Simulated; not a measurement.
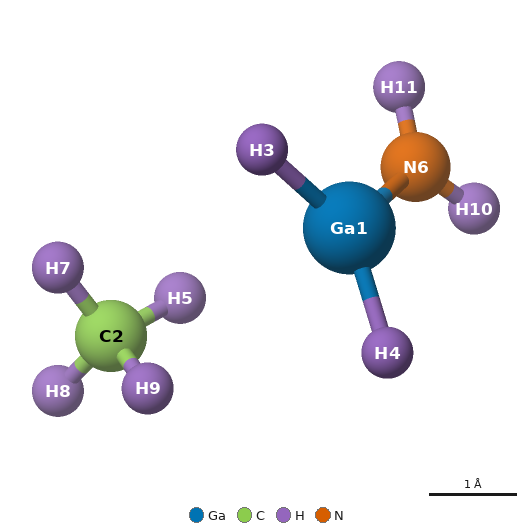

Atoms carry their numbers in the input. The geometry was computed by an optimisation with PBE0-D4/def2-TZVP.

Estimate the angles H3–Ga1–N6, H4–Ga1–N6, Ga1–N6–H10, Ga1–N6–H11.

```
     angle  degrees
 H3–Ga1–N6    116.9
 H4–Ga1–N6    116.7
Ga1–N6–H10    124.0
Ga1–N6–H11    124.0
```

The PBE0-D4/def2-TZVP run behind this (11 atoms in its input) took 2.9 min (wall time) on 4 threads of AMD EPYC. The host was shared, and the program was a development build.
